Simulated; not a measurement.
Ligand exchange: C2H4FI + SiH3I → C2H3FI2 + SiH4

Species: C2H4FI (1-fluoro-2-iodoethane) `FCCI`, singlet; SiH3I `[SiH3]I`, singlet; C2H3FI2 `FC(I)CI`, singlet; SiH4 `[SiH4]`, singlet. The partners trade H for I: C–H and Si–I bonds give way to C–I and Si–H.

Shapes, held fixed at every level: PBE0-D4/def2-TZVP. Flexible molecules stand in one conformer, not always the lowest. Programs: an electronic-structure code. The zero-point and thermal change to 298 K, harmonic and unscaled (PBE0-D4/def2-TZVP), is -10.6 kJ/mol.

```json
{"level": "HF/def2-SVP", "kind": "Hartree–Fock", "ΔH(298 K) (kJ/mol)": "+142.0", "less CCSD(T)/def2-TZVPP": "+29.2", "core time (sum over the molecules)": "–"}
{"level": "B3LYP-D4/def2-TZVPP", "kind": "global hybrid", "ΔH(298 K) (kJ/mol)": "+109.5", "less CCSD(T)/def2-TZVPP": "-3.3", "core time (sum over the molecules)": "35 s"}
{"level": "r2SCAN0-D4/def2-TZVPP", "kind": "global hybrid", "ΔH(298 K) (kJ/mol)": "+122.2", "less CCSD(T)/def2-TZVPP": "+9.4", "core time (sum over the molecules)": "38 s"}
{"level": "wB97M-V/def2-TZVPP", "kind": "range-separated hybrid", "ΔH(298 K) (kJ/mol)": "+118.6", "less CCSD(T)/def2-TZVPP": "+5.8", "core time (sum over the molecules)": "87 s"}
{"level": "CCSD(T)/def2-SVP", "kind": "coupled cluster or CI", "ΔH(298 K) (kJ/mol)": "+112.5", "less CCSD(T)/def2-TZVPP": "-0.3", "core time (sum over the molecules)": "70 s"}
{"level": "CCSD/def2-SVP", "kind": "coupled cluster or CI", "ΔH(298 K) (kJ/mol)": "+117.9", "less CCSD(T)/def2-TZVPP": "+5.1", "core time (sum over the molecules)": "–"}
{"level": "CCSD(T)/def2-TZVPP", "kind": "coupled cluster or CI", "ΔH(298 K) (kJ/mol)": "+112.8", "less CCSD(T)/def2-TZVPP": "0.0", "core time (sum over the molecules)": "29 min"}
```

The highest level, CCSD(T)/def2-TZVPP, gives ΔH(298 K) = +112.8 kJ/mol; the levels span +109.5 to +142.0. The column of differences is taken from that level and isn't an error. No measured value is set beside it here. For atoms past krypton def2 sets carry core potentials with scalar relativity. Outer-core shells of I are correlated, in sets that cover them unevenly. Core time is wall time times threads, on shared x86 and Arm servers, and rough.

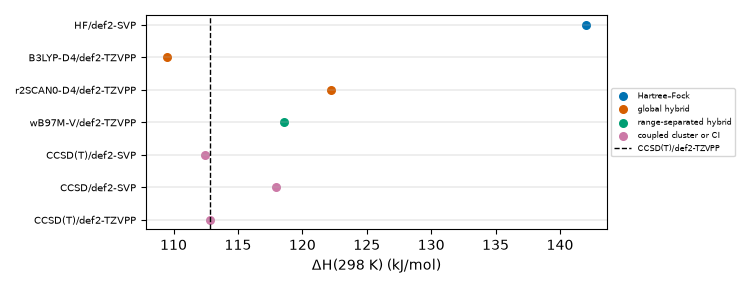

The values of the table, level by level.

Wall times with 5 to 8 atoms in the input: B3LYP-D4/def2-TZVPP single point (4 runs), 0.65 to 5.5 s each; r2SCAN0-D4/def2-TZVPP single point (4 runs), 1.1 to 6 s each; CCSD(T)/def2-SVP single point (4 runs), 0.15 to 14 s each; wB97M-V/def2-TZVPP single point (4 runs), 2.2 to 14 s each; CCSD(T)/def2-TZVPP single point (4 runs), 1 s to 6.3 min each; PBE0-D4/def2-TZVP vibrational analysis (4 runs), 9 s to 2.6 min each. They ran on 2 to 4 threads (processor not recorded). The times give a sense of scale, and aren't a controlled comparison. The program was a development build.
